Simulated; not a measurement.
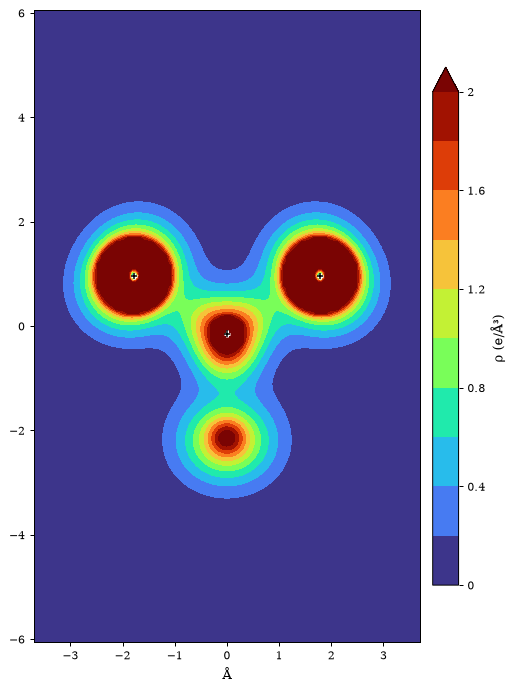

The electron density on a plane through atoms (crosses mark nuclei in the plane).

Theory: isolated molecule in a Gaussian basis; Kohn-Sham density functional theory, functional PBE0.

Candidates:
A. CI$_{4}$ (SMILES I[I+][C-](I)I)
B. CH$_{5}$Si$_{2}$ (SMILES [SiH2]=C[SiH2+]) (charge +1)
C. CClOSi (SMILES [O-]C#[Si]Cl) (charge −1, triplet)

### Which candidate gave the map?

Candidate A: CI$_{4}$ on the plane of atoms I3, C1 and I4, which holds C and I. C–I (2.10 Å): ρ is about 0.83 e/Å³ halfway.

Cost: 3 timed runs behind this (inputs of 4 to 8 atoms) needed 11 to 20 s of wall time each, on 1 to 2 threads of Intel Xeon at 2.5 GHz (Skylake/Cascade Lake). The hosts were shared with other jobs. The program was a development build.
